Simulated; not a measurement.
The calculation's input:

```
crystal:
  periodic: [false, false, false]
  atoms:
    - {symbol: Ge, position_ang: [0.831346, -0.083497, -1.969104]}
    - {symbol: O, position_ang: [0.727776, -0.033484, -0.186991]}
    - {symbol: C, position_ang: [-0.549908, 0.044733, 0.418206]}
    - {symbol: C, position_ang: [-0.373600, 0.052973, 1.921622]}
    - {symbol: H, position_ang: [-1.085470, 0.963237, 0.094550]}
    - {symbol: H, position_ang: [-1.184933, -0.816049, 0.116398]}
    - {symbol: H, position_ang: [-1.347380, 0.114614, 2.431840]}
    - {symbol: H, position_ang: [0.138893, -0.864428, 2.249429]}
    - {symbol: H, position_ang: [0.240073, 0.914000, 2.227840]}
    - {symbol: H, position_ang: [2.329247, -0.162875, -2.265853]}
    - {symbol: H, position_ang: [0.197133, 1.194708, -2.551760]}
    - {symbol: H, position_ang: [0.076814, -1.323942, -2.486177]}
basis:
  gaussian: {orbitals: def2-TZVP, initial_orbitals: start.molden}
hamiltonian: {xc: pbe0, dispersion: d4}
scf: {omitted_lower_state_checks: [starts]}
output: {forces: true, orbitals: {seedname: orbitals}}
```

Launched as:

```sh
dft run in.yaml --threads 4 --pin off --events-out ev --progress --plain --max-ram 3916MiB
```

Geometry: r2SCAN-D4/def2-SVP.

The calculation used RKS PBE0-D4/def2-TZVP.

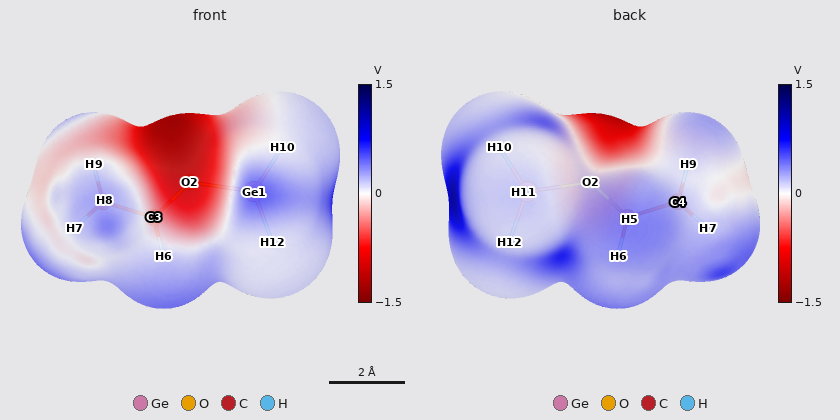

C₂H₈GeO. The electrostatic potential painted on the density surface at 0.001 e/bohr³, seen from the front and from behind; red is negative and blue positive.

Where is the surface potential most negative and most positive?

Answer. The most negative region (about −1.3 V) lies over O2, the most positive (about +1.1 V) over Ge1. O2 is a likely acceptor of a hydrogen bond.

Cost: the PBE0-D4/def2-TZVP single point behind this (12 atoms in its input) needed 7.5 s of wall time on 4 threads of Intel Xeon at 2.5 GHz. The host was shared with other jobs. The program was a development build.
